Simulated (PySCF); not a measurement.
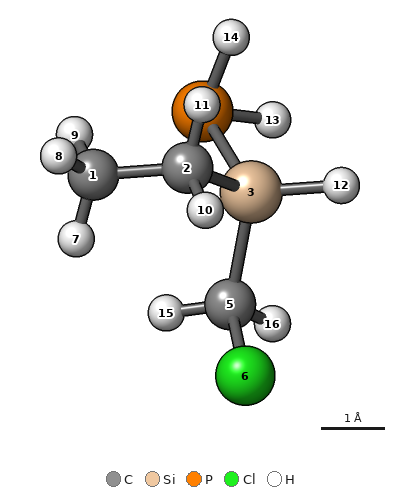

Fig. 1: The input geometry (ball-and-stick view, seen at an oblique angle; atoms are numbered from 1 in the order of the input). Bond lengths as drawn: C–C 1.53 Å, C–Cl 1.78 Å, C–H 1.09 Å, C–Si 1.91 to 1.92 Å, H–P 1.38 Å, H–Si 1.47 Å and P–Si 2.25 Å.

# Run report: C$_{3}$H$_{10}$ClPSi, NMR shielding calculation

C$_{3}$H$_{10}$ClPSi, computed with GIAO LC-wPBE/pcSseg-1 NMR shielding, non-relativistic, IEF-PCM water (PySCF 2.14.0).

The geometry comes from this level: GFN2-xTB. It belongs to a series of runs on one base structure; here: solvent water; LC-wPBE/pcSseg-1. Figures and captions count atoms from 1; the log counts them from 0 in places.

**Input**
```
{"job": {"kind": "nmr", "xc": "LC-wPBE", "basis": "pcSseg-1", "solvent": "water", "pop": false}, "charge": 0, "multiplicity": 1}
C     -1.908620    -0.497511     0.126512
C     -0.965758    -0.136515    -1.017595
Si     0.832071     0.114157    -0.428847
P      1.436726    -1.706094     0.748454
C      0.920118     1.551582     0.838311
Cl     0.146641     3.010435     0.167351
H     -1.981646     0.323025     0.836263
H     -2.907506    -0.709532    -0.250040
H     -1.548254    -1.379591     0.655382
H     -1.321207     0.770382    -1.506097
H     -0.992950    -0.928254    -1.768079
H      1.699074     0.476089    -1.562857
H      2.797432    -1.475749     0.652413
H      1.439787    -2.548455    -0.348799
H      0.402106     1.318148     1.766496
H      1.944388     1.826825     1.079719
```

The first line tells a small driver script what to run in PySCF; the rest is the geometry in Å.

Hardware: 1 CPU thread, shared host.

Command:
```bash
OMP_NUM_THREADS=1 python <driver script> task.json out
```

**The program's output**
```
coarse grid: 14336 points
cycle   1  E = -1210.8579569597  dE =  4.461e-01  |g| = 3.386e-01  |ddm| = 3.402e+00
cycle   2  E = -1210.8883603926  dE = -3.040e-02  |g| = 2.138e-01  |ddm| = 5.729e-01
cycle   3  E = -1210.8985225335  dE = -1.016e-02  |g| = 4.162e-02  |ddm| = 2.006e-01
cycle   4  E = -1210.8991611026  dE = -6.386e-04  |g| = 1.188e-02  |ddm| = 7.437e-02
cycle   5  E = -1210.8992143229  dE = -5.322e-05  |g| = 3.473e-03  |ddm| = 2.576e-02
cycle   6  E = -1210.8992193756  dE = -5.053e-06  |g| = 8.882e-04  |ddm| = 8.254e-03
final grid: 122944 points
cycle   7  E = -1210.9567561443  dE = -5.953e-05  |g| = 6.976e-03  |ddm| = 2.739e-02
cycle   8  E = -1210.9567595849  dE = -3.441e-06  |g| = 4.008e-03  |ddm| = 6.395e-03
cycle   9  E = -1210.9567627733  dE = -3.188e-06  |g| = 5.187e-04  |ddm| = 2.825e-03
cycle  10  E = -1210.9567624983  dE =  2.749e-07  |g| = 1.419e-04  |ddm| = 6.327e-04
cycle  11  E = -1210.9567628507  dE = -3.524e-07  |g| = 3.658e-05  |ddm| = 3.597e-04
cycle  12  E = -1210.9567628514  dE = -7.294e-10  |g| = 1.492e-05  |ddm| = 1.047e-04
```

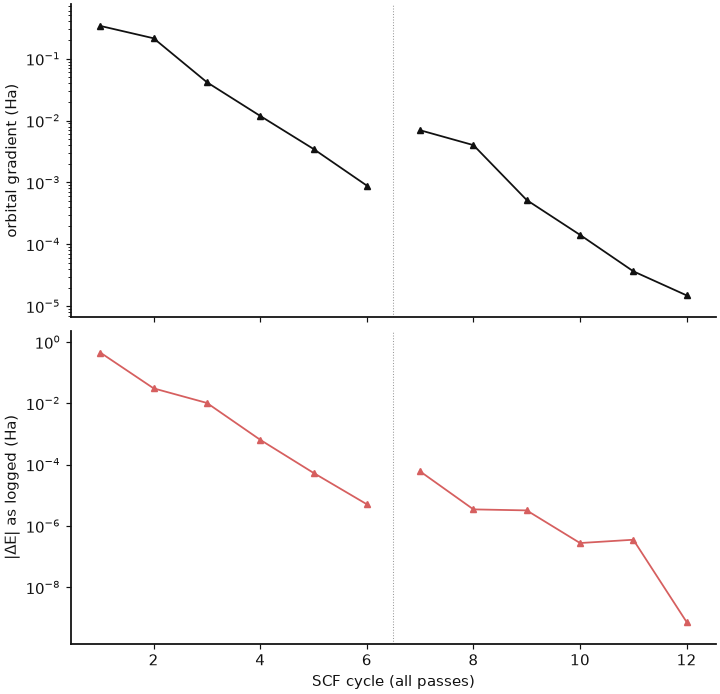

Fig. 2: Convergence of the self-consistent field: orbital gradient and size of the energy change against the SCF cycle. The dotted line marks the change from a coarse to the final integration grid. The first 6 cycles use a coarse grid, the final grid takes over at cycle 7, and the field converges after 12 cycles in all.

```
converged SCF energy = -1210.9567628514

GIAO shielding tensors (ppm)
atom      isotropic    diamagn.    paramagn.     s11        s22        s33       span
  0 C      183.415     247.776     -64.361    178.547    180.965    190.733     12.186
  1 C      187.236     253.273     -66.038    182.209    184.904    194.594     12.385
  2 Si     367.256     880.181    -512.925    327.394    375.389    398.986     71.592
  3 P      636.942     968.496    -331.554    563.288    630.103    717.434    154.146
  4 C      161.456     253.994     -92.538    136.136    146.081    202.151     66.015
  5 Cl     968.793    1147.049    -178.257    881.246    912.105   1113.027    231.781
  6 H       30.883      30.908      -0.024     25.435     30.679     36.536     11.101
  7 H       30.491      28.706       1.785     25.020     27.301     39.153     14.134
  8 H       30.815      30.892      -0.077     24.573     31.384     36.489     11.916
  9 H       30.658      31.281      -0.623     26.349     28.536     37.090     10.741
 10 H       31.098      31.511      -0.413     26.443     28.212     38.638     12.196
 11 H       27.120      29.762      -2.641     23.651     25.049     32.661      9.010
 12 H       30.498      29.783       0.715     24.497     27.289     39.708     15.211
 13 H       30.596      30.325       0.271     24.599     27.455     39.734     15.135
 14 H       28.629      31.249      -2.620     23.262     28.148     34.476     11.213
 15 H       28.587      29.712      -1.125     21.696     28.623     35.441     13.745
```

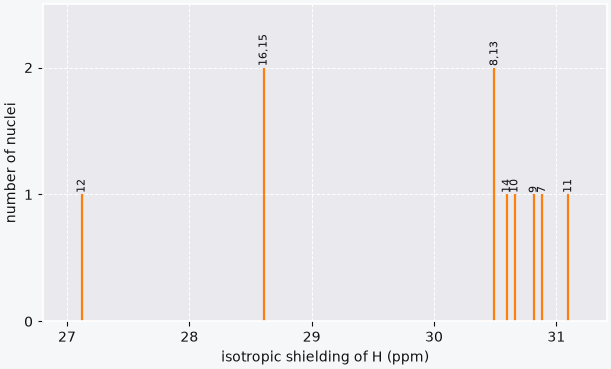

Fig. 3: Isotropic shieldings of the hydrogen nuclei in this fixed geometry, labelled by atom number; shielding grows to the right, so chemical shift grows to the left. The least shielded is H12 (27.1 ppm), the most shielded H11 (31.1 ppm).

**Key numbers**

- outcome: converged
- total energy: −1210.956763 hartree
- HOMO: −10.07 eV
- LUMO: 2.62 eV
- dipole moment: 2.12 D
- isotropic shielding, C: 161.5 to 187.2 ppm
- isotropic shielding, Si: 367.3 ppm
- isotropic shielding, P: 636.9 ppm
- isotropic shielding, Cl: 968.8 ppm
- isotropic shielding, H: 27.1 to 31.1 ppm
- wall time: 41 s
- peak memory: 0.97 GiB

**Notes**

Settings noted for this run: solvent water; LC-wPBE/pcSseg-1.

Hardware: one thread of Arm Neoverse N1. The machine was shared with other jobs.
